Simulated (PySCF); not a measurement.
## Single-point calculation of LaH$_{8}$O$_{4}$ (charge +3)

LaH$_{8}$O$_{4}$, charge +3, computed with RKS PBE0, La lcecp-1-SVP with ECP46, O def2-SVP, H def2-SVP; non-relativistic Hamiltonian with a scalar-relativistic core potential; density fitting (PySCF 2.14.0).

It belongs to a series of runs on one base structure; here: the relaxed geometry in its symmetry frame.

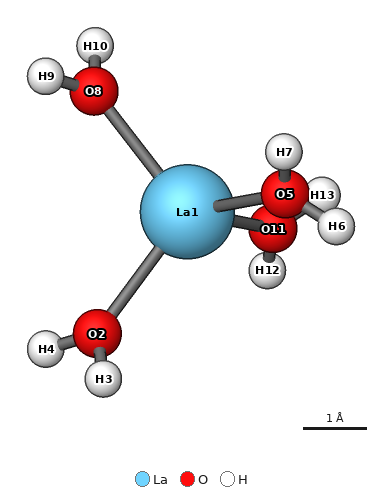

*The structure as given in the input (ball-and-stick view, seen on its broad side; atoms are numbered from 1 in the order of the input). Sticks mark near contacts.*

### Input file
```python
mol = gto.M(atom='''
La    -0.00001    -0.00000     0.00000
O      1.45921     1.34533     1.40606
H      1.40354     1.50049     2.37463
H      2.25530     1.85726     1.14349
O     -1.45915    -1.40608     1.34540
H     -2.25550    -1.14345     1.85712
H     -1.40369    -2.37459     1.50038
O      1.45921    -1.34533    -1.40606
H      2.25530    -1.85726    -1.14349
H      1.40354    -1.50049    -2.37463
O     -1.45915     1.40608    -1.34540
H     -1.40369     2.37459    -1.50038
H     -2.25550     1.14345    -1.85712''',
    basis={'La': 'lcecp-1-SVP', 'O': 'def2-SVP', 'H': 'def2-SVP'},
    ecp={'La': 'lcecp-1-SVP'},
    charge=3, spin=0)
mf = dft.RKS(mol, xc='PBE0')
mf.grids.atom_grid = (50, 194)  # f atoms: at least (60, 302), unpruned
mf = mf.density_fit()  # La AutoAux, O def2-universal-JKFIT, H def2-universal-JKFIT
mf.conv_tol = 1e-08; mf.max_cycle = 55
mf.kernel(dm0)
```

The script is an equivalent of the set-up of the self-consistent field. The run itself was carried out by a driver, which started from the orbitals of the step before it where there was one and computed the further properties.

Launch command:
```bash
OMP_NUM_THREADS=2 python <driver script>
```

### The program's output
```
init E= -326.719107839392
  HOMO = -1.2103465208022  LUMO = -0.670432138616672  gap/eV = 14.69182
cycle= 1 E= -334.121625547539  delta_E= -7.4  |g|= 3.03  |ddm|= 3.23
  HOMO = -0.532761189937944  LUMO = -0.494164949499336  gap/eV = 1.05026
cycle= 2 E= -329.657076836687  delta_E= 4.46  |g|= 5.11  |ddm|= 5.17
  HOMO = -0.875757683331163  LUMO = -0.460123850999438  gap/eV = 11.30997
cycle= 3 E= -335.737706411102  delta_E= -6.08  |g|= 0.444  |ddm|= 4.18
  HOMO = -0.879796808118935  LUMO = -0.582459059560365  gap/eV = 8.09097
cycle= 4 E= -335.796049944491  delta_E= -0.0583  |g|= 0.0925  |ddm|= 0.806
  HOMO = -0.871221088939116  LUMO = -0.555752692603468  gap/eV = 8.58433
cycle= 5 E= -335.797866825823  delta_E= -0.00182  |g|= 0.00742  |ddm|= 0.0893
  HOMO = -0.871248444586555  LUMO = -0.554649161869119  gap/eV = 8.61511
cycle= 6 E= -335.797876684333  delta_E= -9.86e-06  |g|= 0.000981  |ddm|= 0.0068
  HOMO = -0.871367970829986  LUMO = -0.55499830456548  gap/eV = 8.60886
cycle= 7 E= -335.797877111936  delta_E= -4.28e-07  |g|= 0.000127  |ddm|= 0.00241
  HOMO = -0.871350155589199  LUMO = -0.554985436527275  gap/eV = 8.60872
cycle= 8 E= -335.797877117492  delta_E= -5.56e-09  |g|= 5.56e-05  |ddm|= 0.000207
  HOMO = -0.871352253987298  LUMO = -0.554988191468198  gap/eV = 8.60870
Extra cycle  E= -335.797877116874  delta_E= 6.18e-10  |g|= 8.08e-05  |ddm|= 8.21e-05
converged SCF energy = -335.797877116874
```

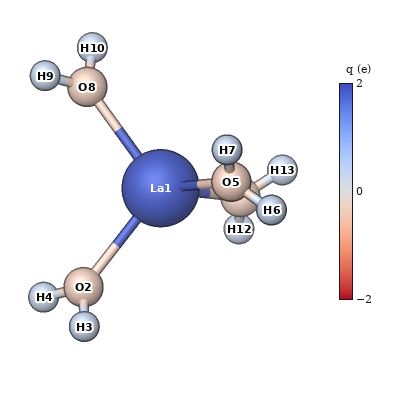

*Mulliken charges, as the colour of each atom (ball-and-stick view, seen at a tilt; atoms are numbered from 1 in the order of the input).*

By element: La +1.89, O −0.35 and H +0.31 e.

### Key numbers

| quantity | value |
| --- | --- |
| outcome | converged |
| total energy | −335.797877 hartree |
| HOMO | −23.71 eV |
| LUMO | −15.10 eV |
| hardware | 2 threads of Arm Neoverse V1, 24 GiB of memory available, shared host |
| wall time | 3.4 s (CPU time 6.9 s) |
| peak memory | 2.6 GiB |
